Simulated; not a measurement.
# Electron bands of 2H-MoS₂ bilayer

2H-MoS₂ bilayer, with a = 3.173 Å in the plane. The bands below were calculated with the r²SCAN functional (a plane-wave cutoff of 500 eV and 18 × 18 × 1 k-points). Zero is the top of the valence band.

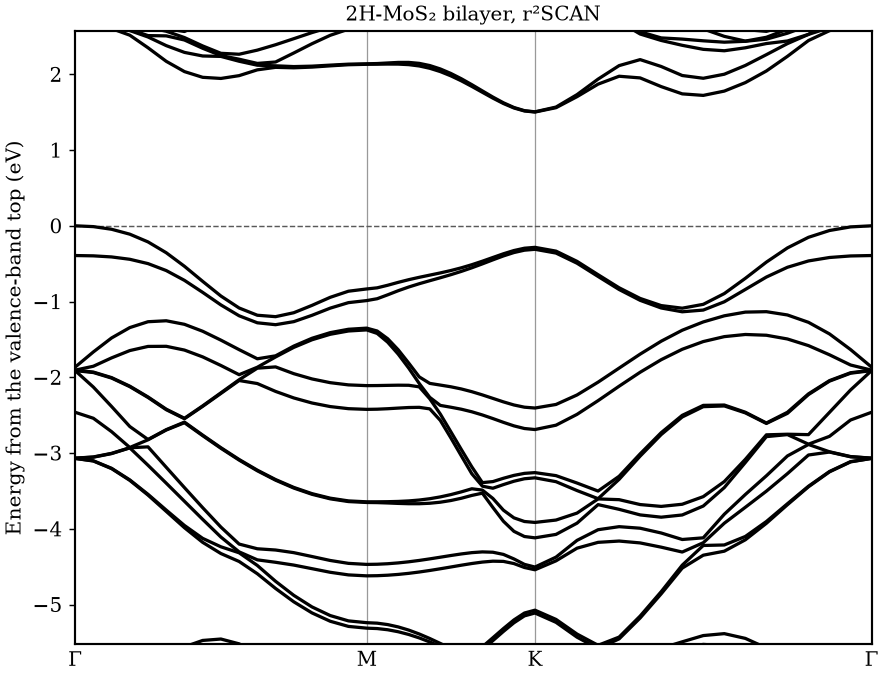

Along this path the valence-band top lies at Γ and the conduction-band bottom at K. The gap between them is 1.50 eV and indirect; the smallest vertical gap is 1.79 eV, at K. Spin–orbit coupling isn't included.

| point | highest filled (eV) | lowest empty (eV) | difference (eV) |
| --- | --- | --- | --- |
| Γ | 0.00 | 2.69 | 2.69 |
| M | −0.83 | 2.13 | 2.97 |
| K | −0.28 | 1.50 | 1.79 |

Some of these levels lie outside the frame of the plot.

Run time: 73 s on 4 threads of Arm Neoverse N1, shared host (SCF, bands and DOS, r2SCAN-D4, MoS2, 6 atoms, k-mesh 18×18×1, cutoff 500 eV).
